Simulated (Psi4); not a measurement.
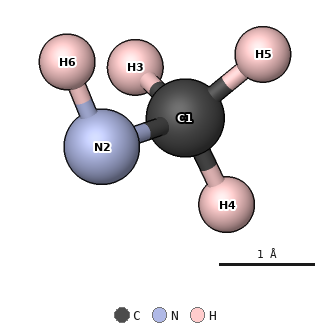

Figure 1. The input geometry (ball-and-stick view, seen at a tilt; atoms are numbered from 1 in the order of the input). Bond lengths as drawn: C–H 1.09 to 1.10 Å, C–N 1.43 Å and H–N 1.02 Å.

## CH4N: energy and gradient calculation

CH4N, multiplicity 2, SMILES C[NH], computed with PBE0/def2-SVP, UKS (Psi4 1.11).

The geometry comes from this level: PBE0-D4/def2-TZVP.

Input file (ch4n.in):
```
memory 1600 mb

molecule mol {
  0 2
  C     -0.12869035    -0.51646215    -0.44843201
  N     -0.53706016     0.79954312     1.87536421
  H     -0.50512379     0.70581271    -2.09003709
  H     -1.34718575    -2.17564169    -0.57390982
  H      1.84985290    -1.12835547    -0.64666428
  H      0.66820716     2.31510348     1.88349003
  units bohr
  symmetry c1
  no_reorient
  no_com
}

set {
  reference uks
  puream true
  e_convergence 1e-09
  d_convergence 1e-08
  scf_type pk
  dft_radial_points 99
  dft_spherical_points 590
  maxiter 200
}

e, wfn = gradient('pbe0/def2-SVP', return_wfn=True)
oeprop(wfn, 'DIPOLE', 'LOWDIN_CHARGES', 'QUADRUPOLE', title='PBE0')
print_variables()
```

Hardware: 1 thread of AMD EPYC (Zen 5), 16 GiB of memory available, shared host.

Launch command:
```bash
psi4 -n 1 ch4n.in ch4n.out
```

Output:
```
Psi4 1.11 release

gradient() will perform analytic gradient computation.

   => Loading Basis Set <=

    Name: DEF2-SVP
    Role: ORBITAL
    Keyword: BASIS

         ---------------------------------------------------------
                                   SCF
                              UKS Reference
                        1 Threads,   1525 MiB Core
         ---------------------------------------------------------

  ==> Geometry <==

    Molecular point group: c1
    Full point group: C1

    Geometry (in Bohr), charge = 0, multiplicity = 2:

       Center              X                  Y                   Z               Mass
    ------------   -----------------  -----------------  -----------------  -----------------
         C           -0.128690350000    -0.516462150000    -0.448432010000    12.000000000000
         N           -0.537060160000     0.799543120000     1.875364210000    14.003074004430
         H           -0.505123790000     0.705812710000    -2.090037090000     1.007825032230
         H           -1.347185750000    -2.175641690000    -0.573909820000     1.007825032230
         H            1.849852900000    -1.128355470000    -0.646664280000     1.007825032230
         H            0.668207160000     2.315103480000     1.883490030000     1.007825032230

  Running in c1 symmetry.

  Rotational constants: A =      3.63638  B =      0.71914  C =      0.67499 [cm^-1]
  Rotational constants: A = 109016.06102  B =  21559.36989  C =  20235.75643 [MHz]
  Nuclear repulsion =   36.269361590304371

  Charge       = 0
  Multiplicity = 2
  Electrons    = 17
  Nalpha       = 9
  Nbeta        = 8

  ==> Algorithm <==

  SCF Algorithm Type is PK.
  DIIS enabled.
  MOM disabled.
  Fractional occupation disabled.
  Guess Type is SAD.
  Energy threshold   = 1.00e-09
  Density threshold  = 1.00e-08
  Integral threshold = 1.00e-12

  ==> Primary Basis <==

  Basis Set: DEF2-SVP
    Blend: DEF2-SVP
    Number of shells: 24
    Number of basis functions: 48
    Number of Cartesian functions: 50
    Spherical Harmonics?: true
    Max angular momentum: 2

  ==> DFT Potential <==

   => LibXC <=

    Version 7.1.2

   => Composite Functional: PBE0 <=

    PBE0 Hyb-GGA Exchange-Correlation Functional

    Deriv               =              1
    GGA                 =           TRUE
    Meta                =          FALSE

    Exchange Hybrid     =           TRUE
    MP2 Hybrid          =          FALSE

   => Exchange Functionals <=

    0.7500   Perdew, Burke & Ernzerhof

   => Exact (HF) Exchange <=

    0.2500               HF

   => Correlation Functionals <=

    1.0000   Perdew, Burke & Ernzerhof

   => LibXC Density Thresholds  <==

    XC_HYB_GGA_XC_PBEH:  1.00E-15

   => Molecular Quadrature <=

    Radial Scheme          =       TREUTLER
    Pruning Scheme         =           NONE
    Nuclear Scheme         =       TREUTLER

    Blocking Scheme        =         OCTREE
    BS radius alpha        =              1
    Pruning alpha          =              1
    Radial Points          =             99
    Spherical Points       =            590
    Total Points           =         334507
    Total Blocks           =           2446
    Max Points             =            256
    Max Functions          =             48
    Weights Tolerance      =       1.00E-15

  ==> Integral Setup <==

  Using in-core PK algorithm.
   Calculation information:
      Number of atoms:                   6
      Number of AO shells:              24
      Number of primitives:             44
      Number of atomic orbitals:        50
      Number of basis functions:        48

      Integral cutoff                 1.00e-12
      Number of threads:                 1

  Performing in-core PK
  Using 1384152 doubles for integral storage.
  We computed 45149 shell quartets total.
  Whereas there are 45150 unique shell quartets.

  ==> DiskJK: Disk-Based J/K Matrices <==

    J tasked:                  Yes
    K tasked:                  Yes
    wK tasked:                  No
    Memory [MiB]:              692
    Schwarz Cutoff:          1E-12

  Cached 100.0% of DFT collocation blocks in 0.442 [GiB].

  Minimum eigenvalue in the overlap matrix is 7.8432782918E-03.
  Reciprocal condition number of the overlap matrix is 1.5179135280E-03.
    Using symmetric orthogonalization.

  ==> Pre-Iterations <==

  SCF Guess: Superposition of Atomic Densities via on-the-fly atomic UHF (no occupation information).

   -------------------------
    Irrep   Nso     Nmo
   -------------------------
     A         48      48
   -------------------------
    Total      48      48
   -------------------------

  ==> Iterations <==

                        Total Energy        Delta E     RMS |[F,P]|

   @UKS iter SAD:   -94.49777444325838   -9.44978e+01   0.00000e+00
   @UKS iter   1:   -94.85752124585943   -3.59747e-01   1.06897e-02 ADIIS/DIIS
   @UKS iter   2:   -94.84923643632196    8.28481e-03   1.12562e-02 ADIIS/DIIS
   @UKS iter   3:   -95.00186858965434   -1.52632e-01   6.10086e-04 ADIIS/DIIS
   @UKS iter   4:   -95.00222589375620   -3.57304e-04   3.95588e-04 ADIIS/DIIS
   @UKS iter   5:   -95.00239681116544   -1.70917e-04   1.03307e-04 ADIIS/DIIS
   @UKS iter   6:   -95.00241252755659   -1.57164e-05   1.79976e-05 DIIS
   @UKS iter   7:   -95.00241353122881   -1.00367e-06   4.69587e-06 DIIS
   @UKS iter   8:   -95.00241360753657   -7.63078e-08   1.37714e-06 DIIS
   @UKS iter   9:   -95.00241361295656   -5.41999e-09   3.42844e-07 DIIS
   @UKS iter  10:   -95.00241361330154   -3.44983e-10   7.10531e-08 DIIS
   @UKS iter  11:   -95.00241361331544   -1.38982e-11   1.85729e-08 DIIS
   @UKS iter  12:   -95.00241361331648   -1.03739e-12   3.85316e-09 DIIS
  Energy and wave function converged.

  ==> Post-Iterations <==

   Electrons on quadrature grid:
      Nalpha   =    9.0000000268 ; deviation = 2.682e-08
      Nbeta    =    7.9999999868 ; deviation = -1.317e-08
      Ntotal   =   17.0000000137 ; deviation = 1.365e-08

   @Spin Contamination Metric:   3.676677171E-03
   @S^2 Expected:                7.500000000E-01
   @S^2 Observed:                7.536766772E-01
   @S   Expected:                5.000000000E-01
   @S   Observed:                5.000000000E-01

    Orbital Energies [Eh]
    ---------------------

    Alpha Occupied:

       1A    -14.398497     2A    -10.254357     3A     -0.899361
       4A     -0.665412     5A     -0.485271     6A     -0.457217
       7A     -0.416285     8A     -0.292787     9A     -0.280424

    Alpha Virtual:

      10A      0.070675    11A      0.112690    12A      0.139983
      13A      0.151632    14A      0.228132    15A      0.466372
      16A      0.470088    17A      0.493825    18A      0.605085
      19A      0.660655    20A      0.668577    21A      0.690487
      22A      0.714537    23A      0.765837    24A      0.799712
      25A      0.862739    26A      1.086694    27A      1.176743
      28A      1.256797    29A      1.401442    30A      1.495139
      31A      1.529897    32A      1.702252    33A      1.781594
      34A      1.809085    35A      1.832203    36A      1.941101
      37A      2.070715    38A      2.206203    39A      2.240605
      40A      2.344127    41A      2.507346    42A      2.585474
      43A      2.639489    44A      2.702721    45A      2.915703
      46A      2.949108    47A      3.027939    48A      3.306602

    Beta Occupied:

       1A    -14.377912     2A    -10.255434     3A     -0.858877
       4A     -0.647439     5A     -0.473703     6A     -0.430403
       7A     -0.410202     8A     -0.270116

    Beta Virtual:

       9A     -0.063607    10A      0.075468    11A      0.118157
      12A      0.147361    13A      0.154144    14A      0.236069
      15A      0.473442    16A      0.481268    17A      0.498611
      18A      0.615569    19A      0.663893    20A      0.672816
      21A      0.695474    22A      0.730108    23A      0.812803
      24A      0.852490    25A      0.877260    26A      1.104311
      27A      1.188711    28A      1.269974    29A      1.425968
      30A      1.498901    31A      1.536290    32A      1.716422
      33A      1.787409    34A      1.813538    35A      1.846805
      36A      1.942349    37A      2.095904    38A      2.222000
      39A      2.263962    40A      2.357097    41A      2.567871
      42A      2.609969    43A      2.674193    44A      2.707978
      45A      2.948752    46A      2.960184    47A      3.031296
      48A      3.319863

    Final Occupation by Irrep:
              A
    DOCC [     8 ]
    SOCC [     1 ]
    NA   [     9 ]
    NB   [     8 ]

  @UKS Final Energy:   -95.00241361331648

   => Energetics <=

    Nuclear Repulsion Energy =             36.2693615903043707
    One-Electron Energy =                -199.2624765773087461
    Two-Electron Energy =                  78.3605867652522505
    DFT Exchange-Correlation Energy =     -10.3698853915643348
    Empirical Dispersion Energy =           0.0000000000000000
    VV10 Nonlocal Energy =                  0.0000000000000000
    Total Energy =                        -95.0024136133164774

  UHF NO Occupations:
  HONO-2 :    7  A 1.9996092
  HONO-1 :    8  A 1.9989976
  HONO-0 :    9  A 1.0000000
  LUNO+0 :   10  A 0.0010024
  LUNO+1 :   11  A 0.0003908
  LUNO+2 :   12  A 0.0002987
  LUNO+3 :   13  A 0.0000898

Computation Completed

Properties will be evaluated at   0.000000,   0.000000,   0.000000 [a0]

Properties computed using the SCF density matrix

 Multipole Moments:

 ------------------------------------------------------------------------------------
     Multipole            Electronic (a.u.)      Nuclear  (a.u.)        Total (a.u.)
 ------------------------------------------------------------------------------------

 L = 1.  Multiply by 2.5417464519 to convert [e a0] to [Debye]
 Dipole X            :          4.3520043           -3.8658127            0.4861916
 Dipole Y            :         -2.0708802            2.2149480            0.1440678
 Dipole Z            :         -9.6040463            9.0098362           -0.5942101
 Magnitude           :                                                    0.7811680

 ------------------------------------------------------------------------------------

	total time  =          7 seconds =       0.12 minutes

         ------------------------------------------------------------
                                   SCF GRAD
         ------------------------------------------------------------

  ==> Geometry <==

    Molecular point group: c1
    Full point group: C1

    Geometry (in Bohr), charge = 0, multiplicity = 2:

       Center              X                  Y                   Z               Mass
    ------------   -----------------  -----------------  -----------------  -----------------
         C           -0.128690350000    -0.516462150000    -0.448432010000    12.000000000000
         N           -0.537060160000     0.799543120000     1.875364210000    14.003074004430
         H           -0.505123790000     0.705812710000    -2.090037090000     1.007825032230
         H           -1.347185750000    -2.175641690000    -0.573909820000     1.007825032230
         H            1.849852900000    -1.128355470000    -0.646664280000     1.007825032230
         H            0.668207160000     2.315103480000     1.883490030000     1.007825032230

  Nuclear repulsion =   36.269361590304371

  ==> Basis Set <==

  Basis Set: DEF2-SVP
    Blend: DEF2-SVP
    Number of shells: 24
    Number of basis functions: 48
    Number of Cartesian functions: 50
    Spherical Harmonics?: true
    Max angular momentum: 2

  ==> DirectJKGrad: Integral-Direct SCF Gradients <==

    Gradient:                    1
    J tasked:                  Yes
    K tasked:                  Yes
    wK tasked:                  No
    Integrals threads:           1
    Schwarz Cutoff:          1E-12

  ==> DFT Potential <==

   => LibXC <=

    Version 7.1.2

   => Composite Functional: PBE0 <=

    PBE0 Hyb-GGA Exchange-Correlation Functional

    Deriv               =              1
    GGA                 =           TRUE
    Meta                =          FALSE

    Exchange Hybrid     =           TRUE
    MP2 Hybrid          =          FALSE

   => Exchange Functionals <=

    0.7500   Perdew, Burke & Ernzerhof

   => Exact (HF) Exchange <=

    0.2500               HF

   => Correlation Functionals <=

    1.0000   Perdew, Burke & Ernzerhof

   => LibXC Density Thresholds  <==

    XC_HYB_GGA_XC_PBEH:  1.00E-15

   => Molecular Quadrature <=

    Radial Scheme          =       TREUTLER
    Pruning Scheme         =           NONE
    Nuclear Scheme         =       TREUTLER

    Blocking Scheme        =         OCTREE
    BS radius alpha        =              1
    Pruning alpha          =              1
    Radial Points          =             99
    Spherical Points       =            590
    Total Points           =         334507
    Total Blocks           =           2446
    Max Points             =            256
    Max Functions          =             48
    Weights Tolerance      =       1.00E-15

  -Total Gradient:
     Atom            X                  Y                   Z
    ------   -----------------  -----------------  -----------------
       1        0.000379488112    -0.005726586478    -0.007674820729
       2        0.003547745525     0.003987868610    -0.000717002639
       3        0.000862748197    -0.002404000994     0.004899387755
       4        0.003343967972     0.005363234123     0.001361694995
       5       -0.004983933441     0.002146684551     0.001323109886
       6       -0.003150194816    -0.003367528526     0.000807519244

	total time  =          1 seconds =       0.02 minutes

Properties will be evaluated at   0.000000,   0.000000,   0.000000 [a0]

Properties computed using the PBE0 density matrix

 Multipole Moments:

 ------------------------------------------------------------------------------------
     Multipole            Electronic (a.u.)      Nuclear  (a.u.)        Total (a.u.)
 ------------------------------------------------------------------------------------

 L = 1.  Multiply by 2.5417464519 to convert [e a0] to [Debye]
 Dipole X            :          4.3520043           -3.8658127            0.4861916
 Dipole Y            :         -2.0708802            2.2149480            0.1440678
 Dipole Z            :         -9.6040463            9.0098362           -0.5942101
 Magnitude           :                                                    0.7811680

 L = 2.  Multiply by 1.3450342976 to convert [e a0^2] to [Debye ang]
 Quadrupole XX       :        -18.2085937            8.0569186          -10.1516752
 Quadrupole XY       :          1.1774209           -0.5728893            0.6045316
 Quadrupole XZ       :          6.1929111           -4.8128123            1.3800988
 Quadrupole YY       :        -26.8070932           17.9397619           -8.8673314
 Quadrupole YZ       :        -16.5643233           16.7492197            0.1848964
 Quadrupole ZZ       :        -46.2136972           34.4888209          -11.7248763
 Traceless XX        :         12.2012010          -12.1049152            0.0962858
 Traceless YY        :          3.6027015           -2.2220719            1.3806296
 Traceless ZZ        :        -15.8039025           14.3269872           -1.4769153

 ------------------------------------------------------------------------------------
  Lowdin Charges: (a.u.)
   Center  Symbol    Alpha    Beta     Spin     Total
       1     C     3.01289  3.03009 -0.01720 -0.04298
       2     N     4.00565  3.08191  0.92373 -0.08756
       3     H     0.50688  0.46014  0.04674  0.03298
       4     H     0.48774  0.48827 -0.00052  0.02399
       5     H     0.50655  0.46133  0.04521  0.03212
       6     H     0.48030  0.47826  0.00204  0.04145

  Total alpha =  9.00000, Total beta =  8.00000, Total charge = -0.00000

  Variable Map:
  ----------------------------------------------------------------------------
  "CURRENT ENERGY"              =>     -95.002413613316
  "CURRENT REFERENCE ENERGY"    =>     -95.002413613316
  "DD SOLVATION ENERGY"         =>       0.000000000000
  "DFT FUNCTIONAL TOTAL ENERGY" =>     -95.002413613316
  "DFT TOTAL ENERGY"            =>     -95.002413613316
  "DFT VV10 ENERGY"             =>       0.000000000000
  "DFT XC ENERGY"               =>     -10.369885391564
  "GRID ELECTRONS ALPHA"        =>       9.000000026817
  "GRID ELECTRONS BETA"         =>       7.999999986835
  "GRID ELECTRONS TOTAL"        =>      17.000000013652
  "NUCLEAR REPULSION ENERGY"    =>      36.269361590304
  "ONE-ELECTRON ENERGY"         =>    -199.262476577309
  "PCM POLARIZATION ENERGY"     =>       0.000000000000
  "PE ENERGY"                   =>       0.000000000000
  "SCF ITERATION ENERGY"        =>     -95.002413613316
  "SCF ITERATIONS"              =>      12.000000000000
  "SCF TOTAL ENERGY"            =>     -95.002413613316
  "TWO-ELECTRON ENERGY"         =>      78.360586765252
  "XC GRID RADIAL POINTS"       =>      99.000000000000
  "XC GRID SPHERICAL POINTS"    =>     590.000000000000
  "XC GRID TOTAL POINTS"        =>  334507.000000000000

  Array Variable Map:
  ----------------------------------------------------------------------------
  "CURRENT DIPOLE"              =>       0.486191578801 ... -0.594210087650 1 by 3
  "CURRENT GRADIENT"            =>       0.000379488112 ... 0.000807519244 6 by 3
  "DFT TOTAL GRADIENT"          =>       0.000379488112 ... 0.000807519244 6 by 3
  "PBE0 DIPOLE"                 =>       0.486191578801 ... -0.594210087650 1 by 3
  "PBE0 QUADRUPOLE"             =>     -10.151675153440 ... -11.724876282023 1 by 6
  "SCF DIPOLE"                  =>       0.486191578801 ... -0.594210087650 1 by 3
  "SCF TOTAL ENERGIES"          =>     -94.497774443258 ... -95.002413613316 1 by 13
  "SCF TOTAL GRADIENT"          =>       0.000379488112 ... 0.000807519244 6 by 3

    Psi4 run time: 0:00:07.89
```

Key numbers:

| quantity | value |
| --- | --- |
| outcome | converged |
| total energy | −95.002414 hartree |
| basis functions | 48 |
| largest force | 0.493 eV/Å |
| ⟨S²⟩ | 0.754 |
| dipole moment | 1.99 D |
| wall time | 8.7 s |
| peak memory | 0.69 GiB |
